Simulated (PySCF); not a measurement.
**One shape, several levels: C4H9NO (isobutyramide)**

We compute a comparison of 6 runs (BHLYP/6-31G*, M06-L/6-31G*, PBE/6-31G*, SVWN5/6-31G*, TPSS/6-31G*, revPBE/6-31G*) of C4H9NO (isobutyramide). 

The calculation is run with PySCF 2.14.0.

1 further run of the same task is left out (set aside as unsound or not needed).

## (1) The system as given

C4H9NO: 15 atoms, total charge 0, spin state singlet. SMILES: `CC(C)C(N)=O`. Geometry: relaxed at GFN2-xTB. This is one conformer, not always the lowest.

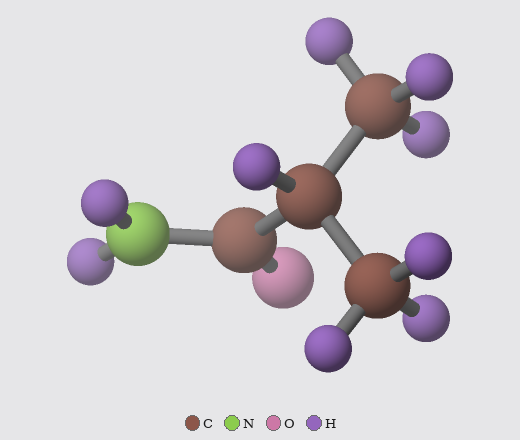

The structure, seen from a chosen angle (carbon brown, nitrogen green, oxygen pink, hydrogen purple).

## (2) A single-point energy at BHLYP/6-31G(d) (spherical functions) (run 1)

input.xyz

```xyz
15
C4H9NO
C     -0.886030    -1.359860    -0.011830
C      0.164050    -0.271770    -0.236090
C     -0.080030     0.455430    -1.558170
C      0.062840     0.739960     0.900790
N      1.184750     0.872160     1.648920
O     -0.936460     1.381950     1.129010
H     -0.689360    -1.899860     0.912070
H     -0.881380    -2.067860    -0.837440
H     -1.870710    -0.904930     0.057920
H      1.161580    -0.723050    -0.245540
H     -0.084130    -0.251210    -2.384680
H      0.694490     1.198310    -1.737710
H     -1.041160     0.961720    -1.521470
H      1.182170     1.524060     2.415780
H      2.019390     0.344950     1.468440
```

run.py

```python
from pyscf import gto, dft

system = gto.Mole()
system.atom = 'input.xyz'
system.charge = 0
system.verbose = 3
system.basis = '6-31g*'
system.max_memory = 1860
system.build()

mf = dft.RKS(system)
mf.xc = 'bhandhlyp'
mf.conv_tol = 1e-10
mf.grids.level = 5
mf.kernel()
if not mf.converged:
    mf = mf.newton().run(mf.mo_coeff, mf.mo_occ)

e_tot = mf.e_tot
print('E = %.10f Eh' % e_tot)
```

Run with:

```
OMP_NUM_THREADS=1 python run.py
```

Log:

```text
converged SCF energy = -287.662002293809
E = -287.6620022938 Eh
```

Run time: 30 s. Hardware: 1 thread of Intel Xeon at 2.70GHz, shared host; peak memory 0.54 GiB.

## (3) A single-point energy at M06-L/6-31G(d) (spherical functions) (run 2)

calc.py

```python
# isobutyramide
from pyscf import gto, dft

molecule = gto.M(
    atom='''
C       -0.886030      -1.359860      -0.011830
C        0.164050      -0.271770      -0.236090
C       -0.080030       0.455430      -1.558170
C        0.062840       0.739960       0.900790
N        1.184750       0.872160       1.648920
O       -0.936460       1.381950       1.129010
H       -0.689360      -1.899860       0.912070
H       -0.881380      -2.067860      -0.837440
H       -1.870710      -0.904930       0.057920
H        1.161580      -0.723050      -0.245540
H       -0.084130      -0.251210      -2.384680
H        0.694490       1.198310      -1.737710
H       -1.041160       0.961720      -1.521470
H        1.182170       1.524060       2.415780
H        2.019390       0.344950       1.468440
''',
    basis='6-31g*',
    verbose=3,
    max_memory=1860,
    charge=0,
)

myscf = dft.RKS(molecule)
myscf.xc = 'm06-l'
myscf.conv_tol = 1e-10
myscf.grids.level = 5
myscf.kernel()
if not myscf.converged:
    myscf = myscf.newton().run(myscf.mo_coeff, myscf.mo_occ)

e_tot = myscf.e_tot
print(f'total energy: {e_tot:.8f} hartree')
```

Run with:

```
OMP_NUM_THREADS=1 python calc.py
```

Log:

```text
converged SCF energy = -287.796551950626
total energy: -287.79655195 hartree
```

It took 59 s on 1 thread of Intel Xeon at 2.70GHz, shared host; peak memory 0.59 GiB.

Runs 3 to 5 aren't shown in full; the table further down has their settings and results.

## (4) The energy at revPBE/6-31G(d) (spherical functions) (run 6)

run.py

```python
# isobutyramide
from pyscf import gto, dft

mol = gto.M(
    atom='''
C     -1.674354    -2.569763    -0.022355
C      0.310010    -0.513571    -0.446145
C     -0.151235     0.860638    -2.944515
C      0.118750     1.398322     1.702246
N      2.238853     1.648144     3.116007
O     -1.769653     2.611507     2.133520
H     -1.302702    -3.590215     1.723563
H     -1.665567    -3.907689    -1.582532
H     -3.535130    -1.710070     0.109453
H      2.195068    -1.366366    -0.464003
H     -0.158983    -0.474718    -4.506392
H      1.312396     2.264478    -3.283796
H     -1.967507     1.817387    -2.875162
H      2.233978     2.880056     4.565163
H      3.816094     0.651861     2.774949
''',
    unit='bohr',
    verbose=3,
    charge=0,
    basis='6-31g*',
    max_memory=1860,
)

mf = dft.RKS(mol, xc='revpbe')
mf.grids.level = 5
mf.conv_tol = 1e-10
mf.kernel()
if not mf.converged:
    mf = mf.newton().run(mf.mo_coeff, mf.mo_occ)

e_final = mf.e_tot
print('Final energy', e_final)
```

Run with:

```
OMP_NUM_THREADS=1 python run.py
```

Log:

```text
converged SCF energy = -287.741880326829
Final energy -287.74188032682866
```

Run time: 38 s. Hardware: 1 thread of Intel Xeon at 2.70GHz, shared host; peak memory 0.54 GiB.

## (5) All runs side by side

```csv
run,level,energy (Eh),dipole moment (D),HOMO energy (eV),LUMO energy (eV),wall time
1,BHLYP/6-31G* (spherical functions),-287.662002,3.66,-8.48,2.62,30 s
2,M06-L/6-31G* (spherical functions),-287.796552,3.49,-5.61,0.48,59 s
3,PBE/6-31G* (spherical functions),-287.467207,3.38,-5.17,0.27,38 s
4,SVWN5/6-31G* (spherical functions),-285.361159,3.45,-5.32,0.05,27 s
5,TPSS/6-31G* (spherical functions),-287.873933,3.43,-5.29,0.41,65 s
6,revPBE/6-31G* (spherical functions),-287.741880,3.37,-5.12,0.35,38 s
```

## (6) Outcome

```
            quantity          value
 run 6: total energy  -287.74188 Eh
run 6: dipole moment         3.37 D
  run 6: HOMO energy       -5.12 eV
  run 6: LUMO energy        0.35 eV
run 6: HOMO–LUMO gap        5.47 eV
```

What this shows: The dipole moment (its size) runs from 3.37 D (revPBE/6-31G*) to 3.66 D (BHLYP/6-31G*). The HOMO–LUMO gap runs from 5.36 eV (SVWN5/6-31G*) to 11.11 eV (BHLYP/6-31G*). Totals of different functionals can't be ranked against each other. All runs together took 4.3 min, the longest 65 s.
